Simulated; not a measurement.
The electronic bands computed for armchair SiC nanoribbon (N = 4, H edges).

Level of theory: DFT r2SCAN, plane waves, PAW; bands of a perfect wire at the PBE geometry. Run with cutoff 500 eV, 1×1×12 k-mesh, smearing width 0.05 eV.

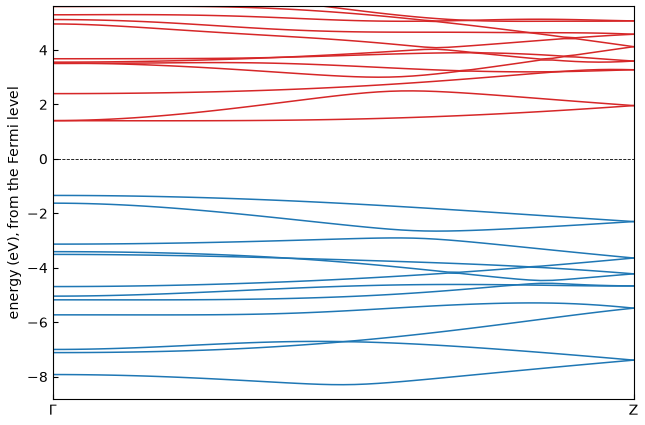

Electronic bands along the path; lines of filled and empty bands in two colours.

**Question.** Describe the result.

On this path the gap is nearly direct (within 0.01 eV), 2.74 eV, with the valence top at Γ and the conduction bottom between Γ and Z. The 36 valence electrons fill 18 bands exactly, which allows a gap.

The electronic bands at the labelled points (eV, zero at the Fermi level):

```csv
point,band 15,band 16,band 17,band 18,band 19,band 20,band 21,band 22
Γ,-3.41,-3.13,-1.63,-1.34,1.40,1.40,2.39,3.50
Z,-3.64,-3.64,-2.30,-2.30,1.96,1.96,3.27,3.27
```

The run (SCF and bands, r2SCAN, SiHC, 12 atoms, k-mesh 1×1×12, cutoff 500 eV) took 11 s on 8 threads of Intel Xeon Platinum 8488C (Sapphire Rapids), shared host.

[Logs are printed without paths, hosts, clocks, repeated set-up lines and the standing remarks that a program may print on its own settings, such as how far it seeks lower states.]

[Hosts, paths, dates, database ids (printed as entryN), source tags and the programs' standing remarks are cut or masked in the printed files.]
